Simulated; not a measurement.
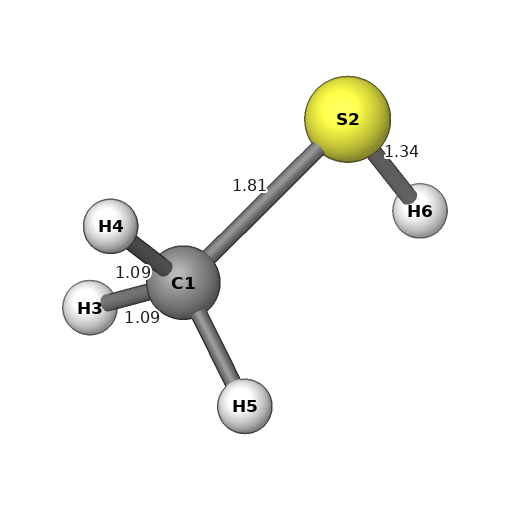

The numbers beside the sticks are distances in Å. Sticks don't show bond order. The geometry was computed by an optimisation with PBE0-D4/def2-TZVP. No frequency run is at hand to confirm it as a minimum.

### Assign a bond order to each marked bond.

C1–S2 single; C1–H3 single; C1–H4 single; S2–H6 single.

### Give the structure as SMILES.

CS

Run time: the PBE0-D4/def2-TZVP relaxation behind this (6 atoms in its input) took 3.5 s on 2 threads of Intel Xeon 6975P-C. The host was shared, so the time is rough. The program was a development build.
